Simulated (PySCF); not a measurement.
Single-point calculation, with input and output: CH₄AlS (charge +1)

System: CH₄AlS, charge +1.
Method: TPSSh/def2-TZVP, RKS (PySCF 2.14.0).

The geometry is that of the parent species in another charge or spin state. The geometry comes from this level: PBE0-D4/def2-TZVP.

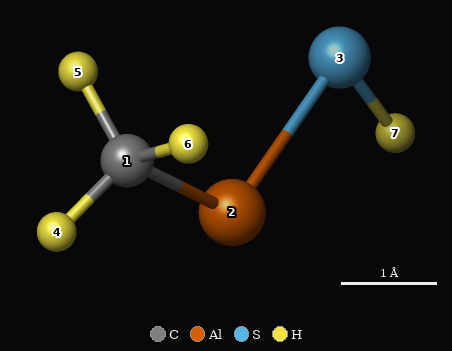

The structure as given in the input (ball-and-stick view, seen at a tilt; atoms are numbered from 1 in the order of the input). Sticks mark near contacts. Bond lengths as drawn: Al–C 1.96 Å, Al–S 2.21 Å, C–H 1.09 to 1.10 Å and H–S 1.34 Å.

### The input (calc.py)
```python
from pyscf import gto, dft

molecule = gto.M(
    atom=[
    ('C', (-1.011400, 0.583000, -0.368800)),
    ('Al', (0.014000, -0.910400, 0.391000)),
    ('S', (2.199200, -0.612300, 0.442400)),
    ('H', (-2.033800, 0.306500, -0.631500)),
    ('H', (-0.508000, 0.962400, -1.263500)),
    ('H', (-1.056800, 1.397900, 0.361400)),
    ('H', (2.458000, -1.795100, 1.023300)),
],
    basis='def2-tzvp',
    charge=1,
    max_memory=1860,
    verbose=3,
    spin=0,
)

mf = dft.RKS(molecule, xc='tpssh')
mf.conv_tol = 0.0001
mf.grids.level = 4
mf.kernel()

energy = mf.e_tot
print('E = %.10f Eh' % energy)
```

Machine: 1 thread of Arm Neoverse V1, 24 GiB of memory available, shared host.

Run as:
```bash
OMP_NUM_THREADS=1 python calc.py
```

### The program's output
```
converged SCF energy = -680.939278234106
E = -680.9392782341 Eh
```

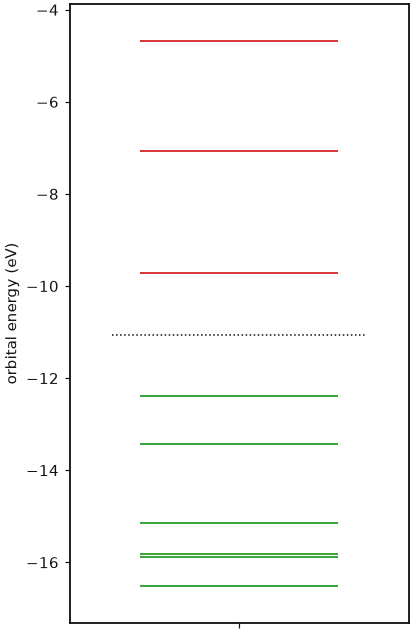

Orbital energies near the frontier; the dotted line parts filled from empty levels, and levels within 0.02 eV of each other stand side by side. Highest filled −12.38 eV, lowest empty −9.73 eV, 2.65 eV apart.

### Results in brief

```tsv
quantity	value
outcome	converged
total energy	−680.939278 hartree
basis functions	129
HOMO	−12.38 eV
LUMO	−9.73 eV
wall time	31 s
peak memory	0.78 GiB
```

The record of the run, not the program, notes: dipole of an ion depends on the origin.
